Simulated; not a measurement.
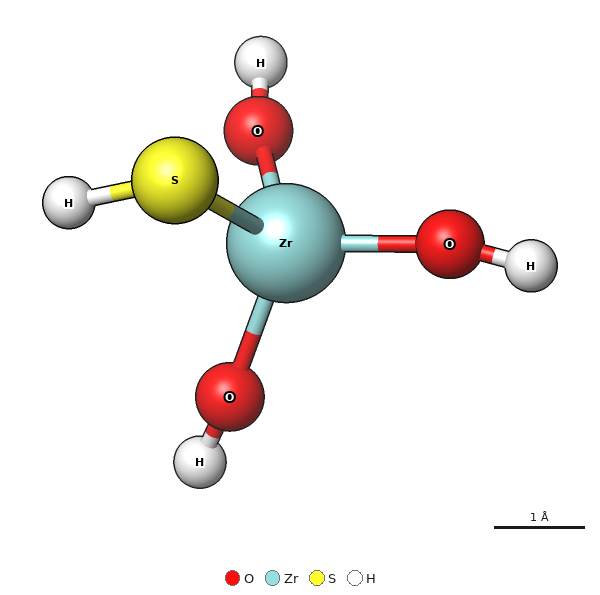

Figure 1. The input geometry (ball-and-stick view, seen at a tilt). Sticks mark near contacts. Bond lengths as drawn: H–O 0.95 Å, H–S 1.35 Å, O–Zr 1.91 to 1.92 Å and S–Zr 2.48 Å.

## Single-point calculation, with input and output: ZrH₄SO₃ (charge −1)

ZrH₄SO₃, charge −1, multiplicity 2, set up with UKS M06-2X-d4/def2-TZVP.

The geometry comes from this level: PBE0-D4/def2-TZVP.

## Input file
```yaml
crystal:
  periodic: [false, false, false]
  atoms:
    - {symbol: O, position_ang: [-0.633322, 1.855435, -0.635481]}
    - {symbol: Zr, position_ang: [-0.050958, 0.131625, -0.043461]}
    - {symbol: O, position_ang: [-0.095076, -1.192138, -1.429831]}
    - {symbol: O, position_ang: [-1.092543, -0.492283, 1.440863]}
    - {symbol: S, position_ang: [2.298026, 0.473300, 0.675926]}
    - {symbol: H, position_ang: [-1.012753, 2.571731, -1.135929]}
    - {symbol: H, position_ang: [-0.300707, -1.954972, -1.961214]}
    - {symbol: H, position_ang: [-1.605614, -0.544993, 2.241183]}
    - {symbol: H, position_ang: [2.492956, -0.847705, 0.847944]}
basis:
  gaussian: {orbitals: def2-TZVP, nuclear_model: gaussian, point_charges: [{charge: -1.00, position_ang: [7.174, -0.786, 0.515]}]}
total_charge: -1
magnetization: {spin_polarized: true, initial_magnetization: 1}
hamiltonian: {xc: {name: M06-2X}, dispersion: d4}
output: {forces: true}
```

Launch command:
```bash
dft run in.yaml --threads 4 --pin off --events-out ev --progress --plain --max-ram 10444MiB
```

## The program's output
```
Error: YAML parse error: error: line 17 column 19: hamiltonian.xc: no functional is named "M06-2X"; the names, which are not case-sensitive, are SVWN5, SPW92, PBE, PBE0, PBEsol, revPBE, revPBE0, RPBE, rPW86-PBE, HSE06, wPBEh, LC-wPBE, HISS, HF, BLYP, B3LYP, B3LYP5, BHLYP, CAM-B3LYP, r2SCAN, r2SCANh, r2SCAN0, r2SCAN50, B97, wB97, wB97X, wB97X-V, B97M-V, wB97M-V, B2PLYP, B2GP-PLYP, PBE0-DH, PBE-QIDH
  --> <input>:17:19
   |
15 | total_charge: -1
16 | magnetization: {spin_polarized: true, initial_magnetization: 1}
17 | hamiltonian: {xc: {name: M06-2X}, dispersion: d4}
   |                   ^ hamiltonian.xc: no functional is named "M06-2X"; the names, which are not case-sensitive, are SVWN5, SPW92, PBE, PBE0, PBEsol, revPBE, revPBE0, RPBE, rPW86-PBE, HSE06, wPBEh, LC-wPBE, HISS, HF, BLYP, B3LYP, B3LYP5, BHLYP, CAM-B3LYP, r2SCAN, r2SCANh, r2SCAN0, r2SCAN50, B97, wB97, wB97X, wB97X-V, B97M-V, wB97M-V, B2PLYP, B2GP-PLYP, PBE0-DH, PBE-QIDH
18 | output: {forces: true}
   |
```

## What the run reported

| quantity | value |
| --- | --- |
| outcome | refused by the program |
| hardware | 4 threads of Arm Neoverse V1, 23 GiB of memory available, shared host |

The input was spoiled on purpose: method. The program refused the input: “YAML parse error: error: line 17 column 19: hamiltonian.xc: no functional is named "M06-2X" …”

Run time: the run behind this (9 atoms in its input) lasted 0.05 s of wall time on 4 threads of Arm Neoverse V1. The machine was shared, so the time is rough. The program was a development build.
